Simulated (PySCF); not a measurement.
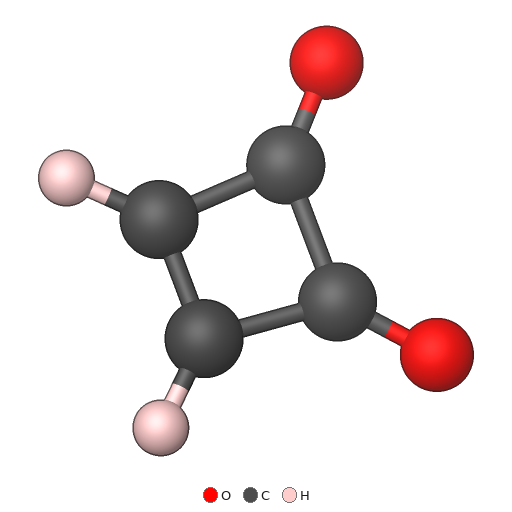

Computed geometry: GFN2-xTB optimisation. No frequency run is at hand to confirm it as a minimum. Properties computed with B3LYP/pcJ-1, gas phase (PySCF 2.14.0).

Predict the main results.

The species is C4H2O2 (`O=c1ccc1=O`).
- dipole moment: 4.53 D
- HOMO energy (Kohn–Sham orbital): −7.19 eV
- LUMO energy (Kohn–Sham orbital): −2.70 eV
- HOMO–LUMO gap: 4.48 eV

Timing: the B3LYP/pcJ-1 indirect spin-spin coupling run behind this (8 atoms in its input) needed 19 s of wall time on one thread (processor not recorded).
